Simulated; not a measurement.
# InAs (wurtzite): the structure under pressure, part 3 of 4

Aim: for InAs (wurtzite), follow the structure under pressure.

DFT LDA, scalar-relativistic, plane waves, PAW. Earlier steps stand in the parts before.

### Step 5. Cell and atoms relaxed at 9 GPa

It takes the final geometry of step 4.

Input file input.yaml:

```yaml
crystal:
  lattice:
    - [4.1320873854, 0.0, 0.0]
    - [-2.0660436927, 3.5784926464, 0.0]
    - [0.0, 0.0, 6.8079400199]
  atoms:
    - { symbol: In, position: [0.3333333333, 0.6666666667, 0.0007564455] }
    - { symbol: In, position: [0.6666666667, 0.3333333333, 0.5007564455] }
    - { symbol: As, position: [0.3333333333, 0.6666666667, 0.3742435545] }
    - { symbol: As, position: [0.6666666667, 0.3333333333, 0.8742435545] }
scf:
  occupations: { method: gaussian, width: 0.02 }
output:
  forces: true
  stress: true
  eigenvalues: true
  write_density: true
  write_potential: true
  elf: true
  volumetric_format: npy
hamiltonian:
  xc: lda
basis:
  ecutwfc: 500
kpoints:
  mp_grid: { grid: [12, 12, 8] }
relax:
  f_tol: 0.002
  max_steps: 60
  cell: { stress_tol: 0.02, p_target: 9 }
```

Run with:

```sh
dft run input.yaml --threads 4 --pin off --max-ram 10240MiB --backend cpu --events-out ev --progress --plain --runs-dir out
```

Log:

```text
Warning: RAYON_NUM_THREADS=4 ignored (pool sized by the plan → 4); use --threads N
Engine: dft, aarch64-unknown-linux-gnu
Pseudopotentials: kind: paw
Pseudopotential: In, paw, valence charge 13, recommended cutoff 420 eV (normal), In.paw
Pseudopotential: As, paw, valence charge 15, recommended cutoff 420 eV (normal), As.paw
Functional definition: SPW92
  exchange = slater_x
  correlation = pw_c
Crystal: 4 atoms, lattice volume = 100.667 Å³
Basis set: ecut = 500 eV, 2551 PW (Γ)
Bands: 34, of which v1, the nominal top of the filled ones, is band 28 counted from 1 (27 counted from 0)
Symmetry: 12 space group operations
Space group: P63mc (ITA 186), of the structure as read, at distance tolerance 4.7e-5 Å
k-points: 95 of 1152 (time reversal used)
Non-local potential: In, projectors of the file, l = 0: 2, l = 1: 2, l = 2: 2, l = 3: 2
Non-local potential: As, projectors of the file, l = 0: 2, l = 1: 2, l = 2: 3, l = 3: 1
PAW form: soft (Blöchl's): semilocal exchange-correlation on the pseudo side does not see the compensation charge
PAW frozen core: In, regenerated for the run's functional, and the local potential with it (the file was generated under x = pbe(κ = 0.804, μ = 0.2195149727645171), c = pbe(β = 0.06672455060314922))
PAW frozen core: As, regenerated for the run's functional, and the local potential with it (the file was generated under x = pbe(κ = 0.804, μ = 0.2195149727645171), c = pbe(β = 0.06672455060314922))
PAW one-centre angular grid: In, 590 points (default); XC on 64 Gauss nodes
PAW one-centre angular grid: As, 590 points (default); XC on 64 Gauss nodes
Initial density: superposition of atomic densities (neutral atoms: chi_scale 0, normalization atom), corrected by the library's trained network
Initial wavefunctions: pseudopotential atomic-orbital guess
Functional: x = slater, c = lda
SCF iter   1: F=—  HF=-20462.323175 eV  |F-HF|=—  |Δ(HF+E_count)|=         —  Δρ=7.05e-3  dr2=3.28e-2  ethr=1.77e-3  ⟨swp⟩=7.0  Hψ=14547  notcnv=0
preconditioner: auto → Resta (q_TF=auto, 2.474 Å⁻¹)  ε∞=3.4  [insulator: Δε(μ)=0.055 eV  Ē_g=14.240 eV  σ=0.020 eV  W_gap=0.95  n_scr=22 (ndim 8)  ℏωp=22.2 eV  f_vac=0.073  D(μ)=0.02/eV (n_scr^D=0)  ε∞_Penn≈3.4]
SCF iter   2: F=—  HF=-20462.311883 eV  |F-HF|=—  |Δ(HF+E_count)|=   1.13e-2  Δρ=2.96e-3  dr2=6.04e-3  ethr=5.86e-5  ⟨swp⟩=2.8  Hψ=6798  notcnv=0  defer=138
SCF iter   3: F=—  HF=-20462.310326 eV  |F-HF|=—  |Δ(HF+E_count)|=   1.56e-3  Δρ=7.09e-4  dr2=4.08e-4  ethr=1.08e-5  ⟨swp⟩=3.0  Hψ=5214  notcnv=0  defer=138
SCF iter   4: F=—  HF=-20462.310292 eV  |F-HF|=—  |Δ(HF+E_count)|=   3.42e-5  Δρ=1.56e-4  dr2=2.50e-5  ethr=7.28e-7  ⟨swp⟩=2.0  Hψ=3750  notcnv=0  defer=138
SCF iter   5: F=—  HF=-20462.310292 eV  |F-HF|=—  |Δ(HF+E_count)|=   2.52e-7  Δρ=5.48e-5  dr2=3.72e-6  ethr=4.47e-8  ⟨swp⟩=2.0  Hψ=5752  notcnv=0  defer=138
SCF iter   6: F=—  HF=-20462.310292 eV  |F-HF|=—  |Δ(HF+E_count)|=   6.64e-7  Δρ=1.21e-5  dr2=2.27e-7  ethr=6.64e-9  ⟨swp⟩=2.0  Hψ=5752  notcnv=0  defer=138
SCF iter   7: F=-20462.310293 eV  HF=-20462.310293 eV  |F-HF|=2.02e-9  |Δ(HF+E_count)|=   8.20e-8  Δρ=1.97e-6  dr2=5.53e-9  ethr=1.79e-10  ⟨swp⟩=13.0  Hψ=21939  notcnv=0
SCF 1 converged in 7 iterations: F = -20462.310293 eV  dr2 = 5.53e-9
relax step   1: F+E_penalty+E_count = -20462.31029251 eV  Δ(F+E_penalty+E_count) = +0.000e0 eV  max|allowed force component| = 3.129e-4 eV/Å  Δτ_max = 0.0000 Å  P = +5.997 GPa  Ω = 100.667 Å³  (7 SCF iters, dr2 threshold 1.00e-7 eV, accepted)
Crystal: 4 atoms, lattice volume = 95.412 Å³
Basis set: ecut = 500 eV, 2443 PW (Γ)
Initial density: handed on by an earlier stage of this run
Initial wavefunctions: those handed on with the density
iter 1 solved again at ethr=1.26e-5 eV; its pass at ethr=3.10e-3 eV (dr2=7.08e-3 eV) is discarded
SCF iter   1: F=—  HF=-20462.034326 eV  |F-HF|=—  |Δ(HF+E_count)|=         —  Δρ=2.25e-3  dr2=7.05e-3  ethr=1.26e-5  ⟨swp⟩=2.2  Hψ=17292  notcnv=0
preconditioner: auto → Resta (q_TF=auto, 2.496 Å⁻¹)  ε∞=3.5  [insulator: Δε(μ)=0.368 eV  Ē_g=14.532 eV  σ=0.020 eV  W_gap=1.00  n_scr=22 (ndim 8)  ℏωp=22.8 eV  f_vac=0.047  D(μ)=0.00/eV (n_scr^D=0)  ε∞_Penn≈3.5]
SCF iter   2: F=—  HF=-20462.032576 eV  |F-HF|=—  |Δ(HF+E_count)|=   1.75e-3  Δρ=1.21e-3  dr2=1.81e-3  ethr=1.26e-5  ⟨swp⟩=2.0  Hψ=4291  notcnv=0
SCF iter   3: F=—  HF=-20462.032222 eV  |F-HF|=—  |Δ(HF+E_count)|=   3.53e-4  Δρ=2.92e-4  dr2=1.35e-4  ethr=3.23e-6  ⟨swp⟩=3.0  Hψ=6156  notcnv=0
SCF iter   4: F=—  HF=-20462.032179 eV  |F-HF|=—  |Δ(HF+E_count)|=   4.29e-5  Δρ=1.26e-4  dr2=2.14e-5  ethr=2.41e-7  ⟨swp⟩=2.0  Hψ=5890  notcnv=0
SCF iter   5: F=—  HF=-20462.032182 eV  |F-HF|=—  |Δ(HF+E_count)|=   3.00e-6  Δρ=2.63e-5  dr2=8.11e-7  ethr=3.82e-8  ⟨swp⟩=2.6  Hψ=3917  notcnv=0
SCF iter   6: F=-20462.032183 eV  HF=-20462.032183 eV  |F-HF|=8.39e-9  |Δ(HF+E_count)|=   3.44e-7  Δρ=8.42e-6  dr2=5.54e-8  ethr=7.14e-10  ⟨swp⟩=10.0  Hψ=22582  notcnv=0
SCF 2 converged in 6 iterations: F = -20462.032183 eV  dr2 = 5.54e-8
relax step   2: F+E_penalty+E_count = -20462.03218255 eV  Δ(F+E_penalty+E_count) = +2.781e-1 eV  max|allowed force component| = 9.278e-3 eV/Å  Δτ_max = 0.0012 Å  P = +11.226 GPa  Ω = 95.412 Å³  energy of the carried Pulay correction = +3.260e-4 eV  (6 SCF iters, dr2 threshold 4.00e-7 eV, accepted)
Crystal: 4 atoms, lattice volume = 97.577 Å³
Basis set: ecut = 500 eV, 2539 PW (Γ)
iter 1 solved again at ethr=2.43e-6 eV; its pass at ethr=3.10e-3 eV (dr2=1.36e-3 eV) is discarded
SCF iter   1: F=—  HF=-20462.168099 eV  |F-HF|=—  |Δ(HF+E_count)|=         —  Δρ=9.68e-4  dr2=1.36e-3  ethr=2.43e-6  ⟨swp⟩=2.0  Hψ=18207  notcnv=0
preconditioner: auto → Resta (q_TF=auto, 2.487 Å⁻¹)  ε∞=3.4  [insulator: Δε(μ)=0.228 eV  Ē_g=14.435 eV  σ=0.020 eV  W_gap=1.00  n_scr=22 (ndim 8)  ℏωp=22.6 eV  f_vac=0.062  D(μ)=0.00/eV (n_scr^D=0)  ε∞_Penn≈3.4]
SCF iter   2: F=—  HF=-20462.167766 eV  |F-HF|=—  |Δ(HF+E_count)|=   3.33e-4  Δρ=5.18e-4  dr2=3.41e-4  ethr=2.42e-6  ⟨swp⟩=2.0  Hψ=3705  notcnv=0
SCF iter   3: F=—  HF=-20462.167704 eV  |F-HF|=—  |Δ(HF+E_count)|=   6.16e-5  Δρ=1.31e-4  dr2=2.79e-5  ethr=6.08e-7  ⟨swp⟩=2.9  Hψ=6007  notcnv=0
SCF iter   4: F=—  HF=-20462.167697 eV  |F-HF|=—  |Δ(HF+E_count)|=   7.94e-6  Δρ=5.56e-5  dr2=4.30e-6  ethr=4.98e-8  ⟨swp⟩=2.0  Hψ=5890  notcnv=0
SCF iter   5: F=-20462.167697 eV  HF=-20462.167697 eV  |F-HF|=3.25e-8  |Δ(HF+E_count)|=   6.75e-7  Δρ=1.26e-5  dr2=1.88e-7  ethr=7.14e-10  ⟨swp⟩=7.1  Hψ=20347  notcnv=0
SCF 3 converged in 5 iterations: F = -20462.167697 eV  dr2 = 1.88e-7
relax step   3: F+E_penalty+E_count = -20462.16769724 eV  Δ(F+E_penalty+E_count) = -1.355e-1 eV  max|allowed force component| = 1.495e-3 eV/Å  Δτ_max = 0.0004 Å  P = +8.891 GPa  Ω = 97.577 Å³  energy of the carried Pulay correction = +1.896e-4 eV  (5 SCF iters, dr2 threshold 4.00e-7 eV, accepted)
Crystal: 4 atoms, lattice volume = 97.471 Å³
iter 1 solved again at ethr=6.10e-9 eV; its pass at ethr=3.10e-3 eV (dr2=3.42e-6 eV) is discarded
SCF iter   1: F=—  HF=-20462.161742 eV  |F-HF|=—  |Δ(HF+E_count)|=         —  Δρ=5.36e-5  dr2=3.30e-6  ethr=6.10e-9  ⟨swp⟩=3.0  Hψ=16035  notcnv=0
preconditioner: auto → Resta (q_TF=auto, 2.488 Å⁻¹)  ε∞=3.4  [insulator: Δε(μ)=0.240 eV  Ē_g=14.437 eV  σ=0.020 eV  W_gap=1.00  n_scr=22 (ndim 8)  ℏωp=22.6 eV  f_vac=0.059  D(μ)=0.00/eV (n_scr^D=0)  ε∞_Penn≈3.4]
SCF iter   2: F=—  HF=-20462.161742 eV  |F-HF|=—  |Δ(HF+E_count)|=   8.32e-7  Δρ=2.79e-5  dr2=7.31e-7  ethr=5.90e-9  ⟨swp⟩=2.1  Hψ=3833  notcnv=0
SCF iter   3: F=—  HF=-20462.161742 eV  |F-HF|=—  |Δ(HF+E_count)|=   1.60e-7  Δρ=6.25e-6  dr2=4.48e-8  ethr=1.30e-9  ⟨swp⟩=2.5  Hψ=5792  notcnv=0
SCF iter   4: F=-20462.161741 eV  HF=-20462.161741 eV  |F-HF|=1.06e-9  |Δ(HF+E_count)|=   1.86e-8  Δρ=2.31e-6  dr2=5.74e-9  ethr=6.76e-11  ⟨swp⟩=8.8  Hψ=19505  notcnv=0
SCF 4 converged in 4 iterations: F = -20462.161741 eV  dr2 = 5.74e-9
relax step   4: F+E_penalty+E_count = -20462.16174148 eV  Δ(F+E_penalty+E_count) = +5.956e-3 eV  max|allowed force component| = 3.775e-3 eV/Å  Δτ_max = 0.0002 Å  P = +9.000 GPa  Ω = 97.471 Å³  energy of the carried Pulay correction = +1.962e-4 eV  (4 SCF iters, dr2 threshold 3.79e-8 eV, accepted)
iter 1 solved again at ethr=1.55e-10 eV; its pass at ethr=3.10e-3 eV (dr2=8.66e-8 eV) is discarded
SCF iter   1: F=—  HF=-20462.161748 eV  |F-HF|=—  |Δ(HF+E_count)|=         —  Δρ=1.34e-5  dr2=9.45e-8  ethr=1.55e-10  ⟨swp⟩=3.0  Hψ=15001  notcnv=0
SCF iter   2: F=—  HF=-20462.161748 eV  |F-HF|=—  |Δ(HF+E_count)|=   2.70e-8  Δρ=6.16e-6  dr2=2.20e-8  ethr=1.55e-10  ⟨swp⟩=2.0  Hψ=4180  notcnv=0
SCF iter   3: F=—  HF=-20462.161748 eV  |F-HF|=—  |Δ(HF+E_count)|=   4.75e-9  Δρ=1.19e-6  dr2=1.39e-9  ethr=3.93e-11  ⟨swp⟩=2.7  Hψ=5892  notcnv=0
SCF iter   4: F=-20462.161748 eV  HF=-20462.161748 eV  |F-HF|=2.00e-10  |Δ(HF+E_count)|=  1.38e-10  Δρ=2.55e-7  dr2=9.63e-11  ethr=1.59e-12  ⟨swp⟩=7.1  Hψ=15722  notcnv=0
SCF 5 converged in 4 iterations: F = -20462.161748 eV  dr2 = 9.63e-11
relax step   5: F+E_penalty+E_count = -20462.16174795 eV  Δ(F+E_penalty+E_count) = -6.470e-6 eV  max|allowed force component| = 1.263e-5 eV/Å  Δτ_max = 0.0002 Å  P = +9.000 GPa  Ω = 97.471 Å³  energy of the carried Pulay correction = +1.962e-4 eV  (4 SCF iters, dr2 threshold 8.91e-10 eV, accepted)
Initial wavefunctions: pseudopotential atomic-orbital guess (no wavefunctions were taken with the density)
iter 1 solved again at ethr=4.89e-8 eV; its pass at ethr=3.10e-3 eV (dr2=2.74e-5 eV) is discarded
SCF iter   1: F=—  HF=-20462.161558 eV  |F-HF|=—  |Δ(HF+E_count)|=         —  Δρ=1.47e-5  dr2=2.07e-8  ethr=4.89e-8  ⟨swp⟩=3.5  Hψ=21947  notcnv=0
preconditioner: auto → Resta (q_TF=auto, 2.488 Å⁻¹)  ε∞=3.4  [insulator: Δε(μ)=0.240 eV  Ē_g=14.437 eV  σ=0.020 eV  W_gap=1.00  n_scr=22 (ndim 8)  ℏωp=22.6 eV  f_vac=0.057  D(μ)=0.00/eV (n_scr^D=0)  ε∞_Penn≈3.4]
SCF iter   2: F=—  HF=-20462.161559 eV  |F-HF|=—  |Δ(HF+E_count)|=   1.49e-6  Δρ=7.52e-6  dr2=5.57e-9  ethr=3.69e-11  ⟨swp⟩=2.6  Hψ=6078  notcnv=0
SCF iter   3: F=—  HF=-20462.161559 eV  |F-HF|=—  |Δ(HF+E_count)|=   9.80e-9  Δρ=1.85e-6  dr2=3.54e-10  ethr=9.95e-12  ⟨swp⟩=2.3  Hψ=4360  notcnv=0
SCF iter   4: F=—  HF=-20462.161559 eV  |F-HF|=—  |Δ(HF+E_count)|=  5.24e-10  Δρ=1.83e-7  dr2=1.36e-11  ethr=1.00e-12  ⟨swp⟩=2.0  Hψ=4212  notcnv=0
SCF iter   5: F=-20462.161559 eV  HF=-20462.161559 eV  |F-HF|=0.00e0  |Δ(HF+E_count)|=  1.46e-11  Δρ=4.00e-8  dr2=1.10e-12  ethr=1.00e-12  ⟨swp⟩=5.5  Hψ=13069  notcnv=0
SCF 6 converged in 5 iterations: F = -20462.161559 eV  dr2 = 1.10e-12
relax step   6: F+E_penalty+E_count = -20462.16155927 eV  Δ(F+E_penalty+E_count) = +1.887e-4 eV  max|allowed force component| = 1.134e-5 eV/Å  Δτ_max = 0.0000 Å  P = +8.999 GPa  Ω = 97.471 Å³  stress off target by 7.64e-4 GPa  SCF on the basis re-selected at this cell (its energy is not comparable with the rows above)  (5 SCF iters)
basis re-selected at this cell: Δ(F+E_penalty+E_count) = +1.887e-4 eV, ΔP = -0.000 GPa vs the last step (what re-selecting the basis moved, of the pressure what is left beyond the Pulay correction that the steps carried, after the strain that the cell walked since its last selection, with what the two solves' SCF thresholds leave and, on support functions, any second-order correction that the steps lacked; it is no measure of the basis error at this ecutwfc). The dense FFT grid was sized anew with the basis: this SCF ran on 30×30×50 points, the steps before it on 32×32×50, so part of this shift can come from that change (see relax.cell in the input reference). This SCF's stress stands 7.64e-4 GPa from its target on what of the cell is left free (relax.cell.stress_tol is 2.00e-2 GPa) and its largest allowed force component is 1.13e-5 eV/Å (relax.f_tol is 2.00e-3 eV/Å): within both
SCF converged after 5 iterations
Free energy (F): -20462.161559 eV
Harris-Foulkes:  -20462.161559 eV  (|F-HF|=0.00e0)
Internal energy: -20462.161559 eV  (E = F + TS)
E sigma→0 (E₀):  -20462.161559 eV
Fermi energy:    9.538662 eV
--- Per-component energies (eV) ---
  E_band       = -559.800402
  E_kinetic    = 704.833064
  E_local      = -6241.638105  (includes V_loc(G=0)·N_el)
  E_nonlocal   = -589.459225
  E_hartree    = 3044.376895
  E_xc         = -588.868668
  E_vxc        = -366.412940  (∫ρ·V_xc dr)
  E_paw        = -11540.144578  (= ΣΔE_a)
  E_vpaw       = -155.876988  (= ΣTr[D̂ρ^β])
  E_aug_tail   = 0.000001  (compensation charges beyond the density's cutoff)
  E_ewald      = -5255.980476
  E_core_change = 4.719533  (= ΣΔE_core)
  E_smearing   = -0.000000  (= −TS)
  E_closure    = -0.000000  (closes the sum)
  Σ components = -20462.161559   (vs F -20462.161559, Δ=0.00e0)
--- Forces (eV/Å), atoms counted from 1 ---
  atom   1  In     0.00000000    -0.00000000     0.00001143
  atom   2  In    -0.00000000     0.00000000     0.00001143
  atom   3  As     0.00000000    -0.00000000    -0.00001125
  atom   4  As     0.00000000     0.00000000    -0.00001125
  max |Σ_I F_I| component: 3.64e-7 eV/Å
--- Stress (GPa, compression-positive) ---
        8.999236      -0.000000      -0.000000
        0.000000       8.999236       0.000000
       -0.000000       0.000000       8.999758
  P = ⅓ Tr σ = 8.9994 GPa (89.994 kbar)
--- Band table (eV; the first three rows and the last of 95) ---
  k-point 0: bands = ["-25.9979", "-25.9977", "-25.9939", "-25.9939", "-25.9938", "-25.9938", "-25.9821", "-25.9821", "-25.9814", "-25.9814", "-5.5431", "-5.3316", "-5.3208", "-5.3208", "-5.2888", "-5.2888", "-5.1568", "-5.1568", "-5.1218", "-5.1218", "-3.4982", "-1.5913", "2.7645", "8.1459", "8.1459", "9.2212", "9.4180", "9.4180", "9.6582", "10.2459", "13.1131", "13.1131", "13.4149", "14.8851"]
  k-point 1: bands = ["-25.9979", "-25.9977", "-25.9939", "-25.9939", "-25.9938", "-25.9938", "-25.9820", "-25.9820", "-25.9814", "-25.9814", "-5.5362", "-5.3415", "-5.3199", "-5.3199", "-5.2903", "-5.2903", "-5.1552", "-5.1552", "-5.1229", "-5.1229", "-3.4467", "-1.7103", "2.9695", "8.1848", "8.1848", "8.3844", "9.3550", "9.3550", "10.2877", "10.3797", "13.1646", "13.1646", "13.3353", "14.7765"]
  k-point 2: bands = ["-25.9979", "-25.9977", "-25.9938", "-25.9938", "-25.9938", "-25.9938", "-25.9820", "-25.9820", "-25.9815", "-25.9815", "-5.5162", "-5.3684", "-5.3171", "-5.3171", "-5.2945", "-5.2945", "-5.1507", "-5.1507", "-5.1260", "-5.1260", "-3.2957", "-2.0078", "3.5227", "7.3265", "8.2983", "8.2983", "9.1852", "9.1852", "10.4117", "10.9737", "13.3122", "13.3122", "13.3584", "14.5050"]
  k-point 94: bands = ["-25.9974", "-25.9974", "-25.9939", "-25.9939", "-25.9939", "-25.9939", "-25.9815", "-25.9815", "-25.9814", "-25.9814", "-5.5764", "-5.5764", "-5.2508", "-5.2508", "-5.2466", "-5.2466", "-5.1479", "-5.1479", "-5.1447", "-5.1447", "-1.0079", "-1.0079", "2.9344", "2.9344", "5.4852", "5.4852", "7.5725", "7.5725", "11.5749", "11.5749", "13.8055", "13.8055", "15.3128", "15.3128"]
--- Relaxed structure (5 steps of the walk, 5 accepted, 1 SCFs on fresh bases) ---
  F+E_penalty+E_count = -20462.16155927 eV   max|allowed force component| = 1.134e-5 eV/Å   (the final SCF, on the basis selected at the relaxed cell)
  cell:  # Å, volume = 97.4706 Å³
    - [4.085971962543013, -2.2809736617599815e-34, -6.272677569839949e-34]
    - [-2.0429859812715065, 3.5385555187132076, -1.2666710306658884e-33]
    - [-1.4092815350842293e-33, 6.012934549692711e-33, 6.741433497847068]
  atoms:
    - { symbol: In, position: [0.33333333333333337, 0.6666666666666667, 0.0009900655855594343] }
    - { symbol: In, position: [0.6666666666666667, 0.33333333333333337, 0.5009900655855595] }
    - { symbol: As, position: [0.33333333333333337, 0.6666666666666667, 0.3740099344144407] }
    - { symbol: As, position: [0.6666666666666667, 0.33333333333333337, 0.8740099344144407] }
```

It took 68 s on 4 threads of Arm Neoverse V1, shared host; peak memory 0.65 GiB.

Step by step:

```
step  energy from step 1 (eV/cell)  largest force component (eV/Å)  pressure (GPa)  volume (Å³)
   1                        0.0000                          0.0003            6.00       100.67
   2                        0.2781                          0.0093           11.23        95.41
   3                        0.1426                          0.0015            8.89        97.58
   4                        0.1486                          0.0038            9.00        97.47
   5                        0.1485                          0.0000            9.00        97.47
   6                        0.1487                          0.0000            9.00        97.47
```

Step 1 is the start. Step 6 repeats the geometry before it on a plane-wave basis chosen anew for that cell, so its energy need not be comparable with the rows above.

«Before» is this run's own start.

|  | before | after | change |
| --- | --- | --- | --- |
| a (Å) | 4.132 | 4.086 | -1.1 % |
| b (Å) | 4.132 | 4.086 | -1.1 % |
| c (Å) | 6.808 | 6.741 | -1.0 % |
| volume (Å³/atom) | 25.17 | 24.37 | -3.2 % |
| shortest distance (Å) | 2.536 | 2.510 | -1.1 % |
| space group (0.01 Å) | P6_3mc | P6_3mc | same |

Forces and stress were held to the start's 12 operations: a distortion of lower symmetry was not tested.

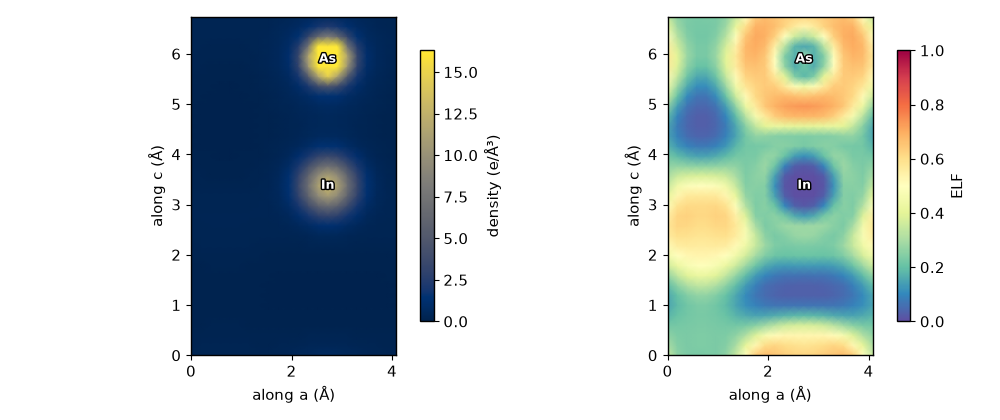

Density (left) and ELF (right) in a lattice plane of the grid's cell (edges 4.09 and 6.74 Å, at 0.333 of the third edge), which holds In and As. Only atoms in the plane are labelled; the density scale stops at 16.31 e/Å³. Both are smooth fields of the valence electrons: close to the nuclei they are not physical.

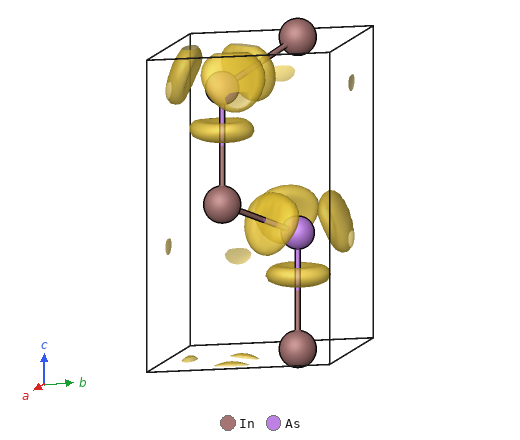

Surface of ELF = 0.67, drawn in one cell.

Outside the cores ELF peaks at 0.73 on the As–In line, 0.9 Å from As.

(Part 3 of 4 ends here.)
